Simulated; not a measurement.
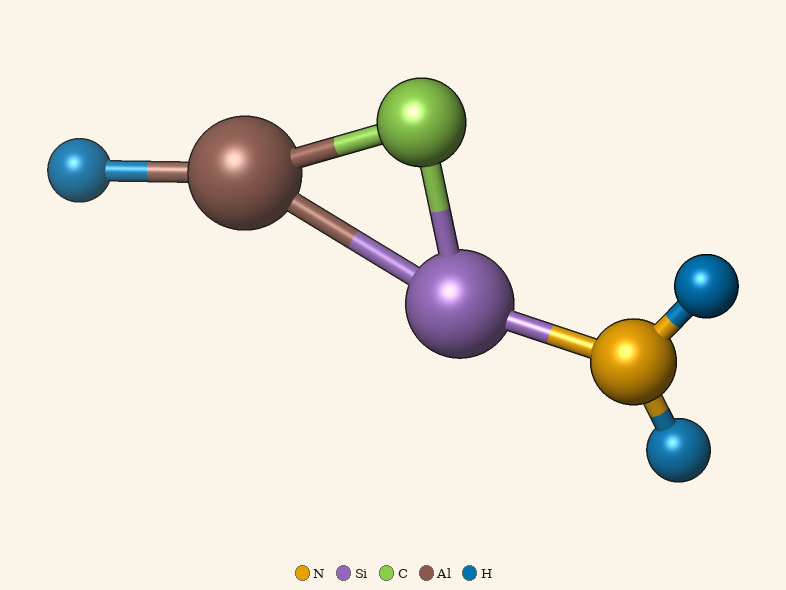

Charge −1, singlet. Computed geometry: PBE0-D4/def2-TZVPD optimisation. No frequency run is at hand to confirm it as a minimum. Properties computed with RKS PBE0-D4/def2-TZVPD.

Give the dispersion correction at this level.

−15.3 kJ/mol.

Cost: the PBE0-D4/def2-TZVPD relaxation behind this (7 atoms in its input) took 74 s of wall time on 2 threads of AMD EPYC 7R43. The host was shared, so the time is rough. The program was a development build.
